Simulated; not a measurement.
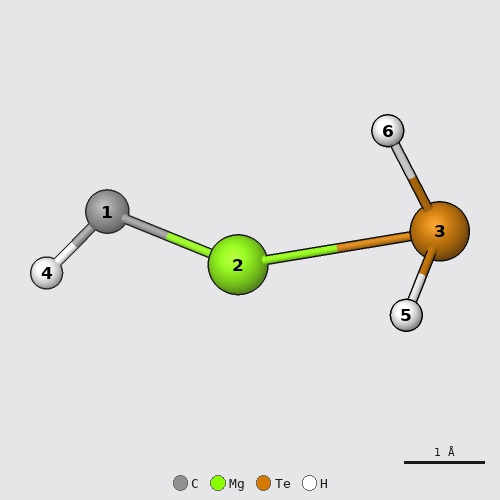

The species has charge +1 and is a spin singlet. Computed geometry: PBE0-D4/def2-TZVP optimisation. No frequency run is at hand to confirm it as a minimum.

Estimate the angles Mg2–C1–H4, C1–Mg2–Te3, Mg2–Te3–H5, Mg2–Te3–H6, H5–Te3–H6.

```csv
angle,degrees
Mg2–C1–H4,114.8
C1–Mg2–Te3,152.3
Mg2–Te3–H5,91.1
Mg2–Te3–H6,90.0
H5–Te3–H6,90.8
```

Cost: the PBE0-D4/def2-TZVP run behind this (6 atoms in its input) needed 27 s on 2 threads of Arm Neoverse V1. The host was shared, so the time is rough. The program was a development build.
